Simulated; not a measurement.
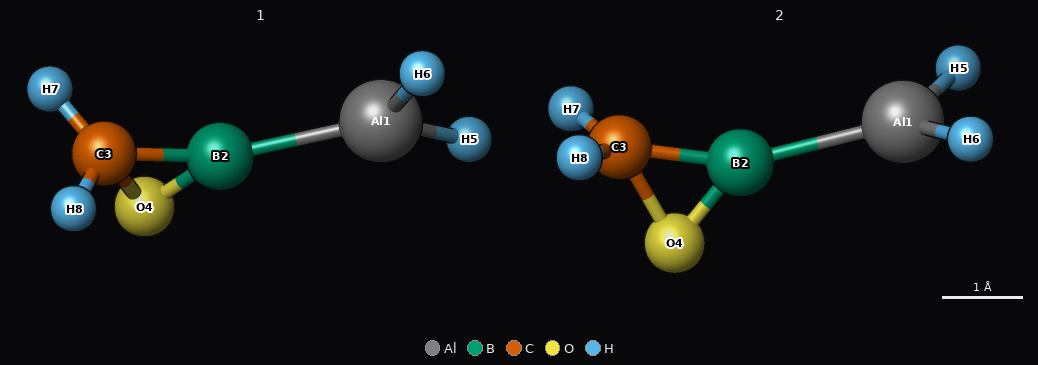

Two geometries of CH$_{4}$AlBO, drawn at one scale. One is the start of a relaxation, the other its converged end. A ball-and-stick model, seen from a free direction.

Level of theory: RKS PBE0/def2-SVP. Settings: no spin polarisation; force threshold 0.02 eV/Å; at most 50 steps.

### Which one is relaxed?

Structure 2 is the relaxed one. The run was meant to prepare an end point of a later path (hydrogen shift) calculation, from a guessed geometry; whether the relaxed structure still is that end point isn't judged here. The largest move after the best rigid fit is that of H5, 0.98 Å. Largest moves by element: H 0.98 Å, O 0.75 Å, B 0.22 Å, C 0.16 Å, Al 0.06 Å. Near-neighbour distances that change, for instance: Al1–B2 2.077 → 2.109 Å, Al1–H5 1.563 → 1.592 Å, C3–O4 1.443 → 1.466 Å, B2–O4 1.325 → 1.338 Å. Among the angles between lasting bonds that change: Al1–B2–O4 148.4° → 141.8°, Al1–B2–C3 151.5° → 157.4°, B2–Al1–H5 125.7° → 120.3°. Among other motions, torsion angles change about Al1–B2 by about 80°. The energy falls by 17.0 kJ/mol in 11 accepted moves (12 points after the start). The largest force component goes from 1 to 0.0043 eV/Å. The line search rejected the trial step at point 5 of the run, counted from 0.

Cost: the PBE0/def2-SVP relaxation behind this (8 atoms in its input) needed 79 s of wall time on one thread of Intel Xeon Platinum 8259CL (Skylake/Cascade Lake), with a peak memory of 0.16 GiB. Launch command: `dft run input.yaml --threads 1 --pin off --max-ram 2048MiB --backend cpu --events-out ev --progress --plain --runs-dir out`. The host was shared with other jobs. The program was a development build.
